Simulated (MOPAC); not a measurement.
# AM1 run of GeNH3Cl (SMILES [NH][GeH2][Cl]), part 2 of 2

MOPAC 23.2.5. Earlier steps stand in the parts before.

## 3. The singlet cation: a structure relaxation at AM1

File run.mop:

```
am1 charge=1 disp cycles=300 gnorm=0.05 aux(precision=6) threads=1
job ClGeH3N

N -0.591314 1 -1.306565 1 -0.279794 1
Ge 0.464318 1 0.189883 1 0.125935 1
Cl -0.835431 1 1.866507 1 -0.122186 1
H -1.509654 1 -1.043682 1 -0.523469 1
H 1.583742 1 0.241853 1 -0.948844 1
H 0.855408 1 0.058031 1 1.622783 1
```

Command:

```
$ mopac run.mop
```

run.out:

```text
MOPAC v23.2.5
AM1 CALCULATION RESULTS

 *  AM1        - The AM1 Hamiltonian to be used
 *
 *
 *
 *                 CHARGE ON SYSTEM = +1
 *
 *
 *
 *  THREADS=1  - MULTI-THREADING NOT USED
 *  CYCLES=    - DO A MAXIMUM OF 300 STEPS
 *  GNORM      - EXIT WHEN GRADIENT NORM DROPS BELOW 0.050
 *  AUX        - OUTPUT AUXILIARY INFORMATION
 *  DISP       - PRINT DISPERSION AND HYDROGEN BOND ENERGIES
am1 charge=1 disp cycles=300 gnorm=0.05 aux(precision=6) threads=1
 job ClGeH3N

   ATOM   CHEMICAL          X               Y               Z
  NUMBER   SYMBOL      (ANGSTROMS)     (ANGSTROMS)     (ANGSTROMS)

     1       N         -0.59131400  *  -1.30656500  *  -0.27979400  *
     2      Ge          0.46431800  *   0.18988300  *   0.12593500  *
     3      Cl         -0.83543100  *   1.86650700  *  -0.12218600  *
     4       H         -1.50965400  *  -1.04368200  *  -0.52346900  *
     5       H          1.58374200  *   0.24185300  *  -0.94884400  *
     6       H          0.85540800  *   0.05803100  *   1.62278300  *

          CARTESIAN COORDINATES

    NO.       ATOM           X           Y           Z

     1         N         -0.5913     -1.3066     -0.2798
     2        Ge          0.4643      0.1899      0.1259
     3        Cl         -0.8354      1.8665     -0.1222
     4         H         -1.5097     -1.0437     -0.5235
     5         H          1.5837      0.2419     -0.9488
     6         H          0.8554      0.0580      1.6228

           Empirical Formula: H3 N Ge Cl  =     6 atoms

      MOLECULAR POINT GROUP   :   Cs

      RHF CALCULATION, NO. OF DOUBLY OCCUPIED LEVELS = 9

          Geometry optimization using EF

          DIAGONAL MATRIX USED AS START HESSIAN

 CYCLE:     1 TIME:   0.008 TIME LEFT:  2.00D  GRAD.:    36.704 HEAT:  269.4868
 CYCLE:     2 TIME:   0.000 TIME LEFT:  2.00D  GRAD.:    27.746 HEAT:  268.4292
 CYCLE:     3 TIME:   0.000 TIME LEFT:  2.00D  GRAD.:    19.229 HEAT:  267.9325
 CYCLE:     4 TIME:   0.000 TIME LEFT:  2.00D  GRAD.:    13.640 HEAT:  267.5609
 CYCLE:     5 TIME:   0.000 TIME LEFT:  2.00D  GRAD.:     8.802 HEAT:  267.2037
 CYCLE:     6 TIME:   0.000 TIME LEFT:  2.00D  GRAD.:     6.989 HEAT:  267.1280
 CYCLE:     7 TIME:   0.000 TIME LEFT:  2.00D  GRAD.:     6.544 HEAT:  267.0581
 CYCLE:     8 TIME:   0.000 TIME LEFT:  2.00D  GRAD.:     6.650 HEAT:  266.9524
 CYCLE:     9 TIME:   0.008 TIME LEFT:  2.00D  GRAD.:     4.694 HEAT:  266.8649
 CYCLE:    10 TIME:   0.000 TIME LEFT:  2.00D  GRAD.:     1.650 HEAT:  266.8346
 CYCLE:    11 TIME:   0.000 TIME LEFT:  2.00D  GRAD.:     0.933 HEAT:  266.8302
 CYCLE:    12 TIME:   0.000 TIME LEFT:  2.00D  GRAD.:     0.569 HEAT:  266.8278
 CYCLE:    13 TIME:   0.000 TIME LEFT:  2.00D  GRAD.:     0.477 HEAT:  266.8262
 CYCLE:    14 TIME:   0.008 TIME LEFT:  2.00D  GRAD.:     0.445 HEAT:  266.8258
 CYCLE:    15 TIME:   0.000 TIME LEFT:  2.00D  GRAD.:     0.934 HEAT:  266.8247
 CYCLE:    16 TIME:   0.000 TIME LEFT:  2.00D  GRAD.:     0.473 HEAT:  266.8240
 CYCLE:    17 TIME:   0.000 TIME LEFT:  2.00D  GRAD.:     0.158 HEAT:  266.8235
 CYCLE:    18 TIME:   0.000 TIME LEFT:  2.00D  GRAD.:     0.121 HEAT:  266.8232
 CYCLE:    19 TIME:   0.008 TIME LEFT:  2.00D  GRAD.:     0.126 HEAT:  266.8232
 CYCLE:    20 TIME:   0.000 TIME LEFT:  2.00D  GRAD.:     0.118 HEAT:  266.8232
 CYCLE:    21 TIME:   0.000 TIME LEFT:  2.00D  GRAD.:     0.424 HEAT:  266.8233
 CYCLE:    22 TIME:   0.000 TIME LEFT:  2.00D  GRAD.:     0.116 HEAT:  266.8231
 CYCLE:    23 TIME:   0.000 TIME LEFT:  2.00D  GRAD.:     0.083 HEAT:  266.8231
 CYCLE:    24 TIME:   0.008 TIME LEFT:  2.00D  GRAD.:     0.078 HEAT:  266.8230
 CYCLE:    25 TIME:   0.000 TIME LEFT:  2.00D  GRAD.:     0.047 HEAT:  266.8230

     GRADIENT =  0.04652 IS LESS THAN CUTOFF =  0.05000

 -------------------------------------------------------------------------------
 am1 charge=1 disp cycles=300 gnorm=0.05 aux(precision=6) threads=1
 job ClGeH3N

     GEOMETRY OPTIMISED USING EIGENVECTOR FOLLOWING (EF).
     SCF FIELD WAS ACHIEVED

                              AM1 CALCULATION

          FINAL HEAT OF FORMATION =        266.82304 KCAL/MOL =    1116.38759 KJ/MOL

          TOTAL ENERGY            =     -15975.19036 KCAL/MOL = ELECTRONIC ENERGY + CORE-CORE REPULSION
          ENERGY OF ATOMS         =      16242.01340 KCAL/MOL
                              SUM =        266.82304 KCAL/MOL
          DISPERSION ENERGY       =          0.00000 KCAL/MOL
                              SUM =        266.82304 KCAL/MOL = FINAL HEAT OF FORMATION

          TOTAL ENERGY            =       -692.74982 EV
          ELECTRONIC ENERGY       =      -1435.62835 EV
          CORE-CORE REPULSION     =        742.87853 EV
          COSMO AREA              =        108.21 SQUARE ANGSTROMS
          COSMO VOLUME            =         96.20 CUBIC ANGSTROMS

          GRADIENT NORM           =          0.04652          =       0.01899 PER ATOM
          IONIZATION POTENTIAL    =         16.777827 EV
          HOMO LUMO ENERGIES (EV) =        -16.778 -9.569
          NO. OF FILLED LEVELS    =          9
          MOLECULAR WEIGHT        =        125.0734         POINT GROUP:  Cs

          MOLECULAR DIMENSIONS (Angstroms)

            Atom       Atom       Distance
            H     5    H     4     3.45246
           Cl     3    H     6     3.08743
            H     4   Cl     3     2.05616

          SCF CALCULATIONS        =         26

          WALL-CLOCK TIME         =      0.039 SECONDS
          COMPUTATION TIME        =      0.044 SECONDS

   ATOM   CHEMICAL          X               Y               Z
  NUMBER   SYMBOL      (ANGSTROMS)     (ANGSTROMS)     (ANGSTROMS)

     1       N         -0.57490801  *  -1.25341662  *  -0.27273088  *
     2      Ge          0.45213244  *   0.21945517  *   0.12484451  *
     3      Cl         -0.83784570  *   1.87235451  *  -0.12226673  *
     4       H         -1.53281094  *  -1.23540845  *  -0.54243108  *
     5       H          1.62551982  *   0.09708340  *  -0.95336906  *
     6       H          0.89336224  *  -0.08924809  *   1.62967311  *

                             CARTESIAN COORDINATES

   1    N       -0.574908009    -1.253416624    -0.272730876
   2   Ge        0.452132436     0.219455173     0.124844506
   3   Cl       -0.837845701     1.872354509    -0.122266729
   4    H       -1.532810937    -1.235408449    -0.542431079
   5    H        1.625519816     0.097083400    -0.953369056
   6    H        0.893362237    -0.089248094     1.629673115

           Empirical Formula: H3 N Ge Cl  =     6 atoms

      MOLECULAR POINT GROUP   :   Cs

                  EIGENVALUES
 -41.97930 -37.85115 -23.57646 -20.70134 -19.72511 -18.75142 -18.54134 -17.19280
 -16.77783  -9.56948  -6.62962  -6.27201  -5.55782  -4.74452  -2.31403

              NET ATOMIC CHARGES AND DIPOLE CONTRIBUTIONS

  ATOM NO.   TYPE          CHARGE      No. of ELECS.   s-Pop       p-Pop
    1          N           0.026127        4.9739     1.77790     3.19597
    2         Ge           0.659840        3.3402     0.96632     2.37384
    3         Cl          -0.182591        7.1826     1.98479     5.19781
    4          H           0.242003        0.7580     0.75800
    5          H           0.127278        0.8727     0.87272
    6          H           0.127343        0.8727     0.87266
 DIPOLE           X         Y         Z       TOTAL
 POINT-CHG.     2.005    -4.974     0.212     5.368
 HYBRID        -1.435     0.175    -0.394     1.499
 SUM            0.570    -4.799    -0.182     4.836

          ATOMIC ORBITAL ELECTRON POPULATIONS

     Atom    s        px        py        pz
    1  N   1.77790   1.20925   1.67832   0.30841
    2 Ge   0.96632   0.77803   0.62338   0.97243
    3 Cl   1.98479   1.68519   1.54313   1.96949
    4  H   0.75800
    5  H   0.87272
    6  H   0.87266

 *                    *
 * JOB ENDED NORMALLY *
 *                    *

 TOTAL JOB TIME:             0.04 SECONDS

 == MOPAC DONE ==
```

It took 0.08 s on 1 thread of AMD EPYC 7B13 (Zen 3), shared host.

Steps, from the record of the run:

| step | energy from the first frame kept (eV) | largest force (eV/Å) |
| --- | --- | --- |
| 0 | 0.0000 | 0.7872 |
| 1 | -0.0459 | 0.7690 |
| 2 | -0.0674 | 0.4790 |
| 3 | -0.0835 | 0.4740 |
| 4 | -0.0990 | 0.3158 |
| 5 | -0.1023 | 0.2079 |
| 6 | -0.1053 | 0.2082 |
| 7 | -0.1099 | 0.2050 |
| 8 | -0.1137 | 0.1293 |
| 9 | -0.1150 | 0.0552 |
| 10 | -0.1152 | 0.0283 |
| 11 | -0.1153 | 0.0131 |
| 12 | -0.1154 | 0.0118 |
| 13 | -0.1154 | 0.0112 |
| 14 | -0.1154 | 0.0253 |
| 15 | -0.1155 | 0.0121 |
| 16 | -0.1155 | 0.0032 |
| 17 | -0.1155 | 0.0031 |
| 18 | -0.1155 | 0.0032 |
| 19 | -0.1155 | 0.0031 |
| 20 | -0.1155 | 0.0131 |
| 21 | -0.1155 | 0.0038 |
| 22 | -0.1155 | 0.0021 |
| 23 | -0.1155 | 0.0022 |
| 24 | -0.1155 | 0.0013 |

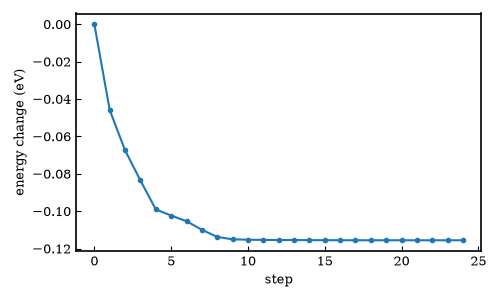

Energy along the run.

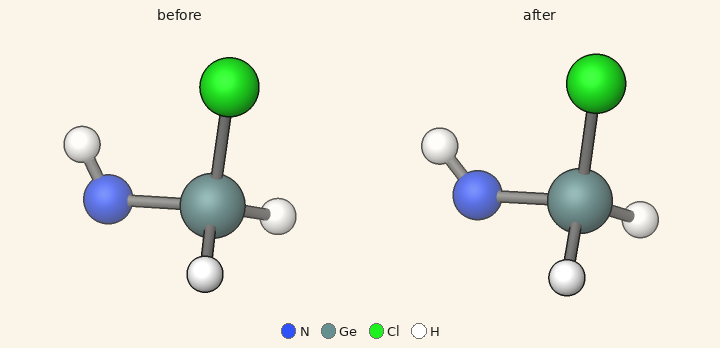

Before and after, at one scale.

After the run. Bond lengths: N1–Ge2 1.839 Å, Ge2–Cl3 2.111 Å, N1–H4 0.995 Å, Ge2–H5 1.598 Å, Ge2–H6 1.598 Å. Angles: N1–Ge2–Cl3 105.1°, N1–Ge2–H5 101.7°, N1–Ge2–H6 101.7°, Cl3–Ge2–H5 115.4°, Cl3–Ge2–H6 115.5°, Ge2–N1–H4 125.6°, H5–Ge2–H6 114.7°.

## 4. Outcome

This closing draws on all 2 parts.

At AM1:

```
                                                               quantity           value
                                    run 1, AM1: total energy at the end    -25.85845 Eh
                                              run 1, AM1: dipole moment          1.23 D
                                 run 1, AM1: HOMO energy (over α and β)       -10.81 eV
                                 run 1, AM1: LUMO energy (over α and β)        -0.91 eV
                                          run 1, AM1: heat of formation   15.6 kcal/mol
                                                       run 1, AM1: ⟨S²⟩           0.762
                                singlet cation: total energy at the end    -25.45809 Eh
                                            singlet cation: HOMO energy       -16.78 eV
                                            singlet cation: LUMO energy        -9.57 eV
                                          singlet cation: HOMO–LUMO gap         7.21 eV
                                      singlet cation: heat of formation  266.8 kcal/mol
adiabatic ionisation energy (to the singlet cation, no zero-point term)       10.894 eV
```

In words: The adiabatic ionisation energy (to the singlet cation, no zero-point term) is 10.89 eV (251 kcal/mol). The optimisation (run 1, AM1) took 22 steps and changed the energy by -0.059 eV. The optimisation (singlet cation) took 24 steps and changed the energy by -0.116 eV.
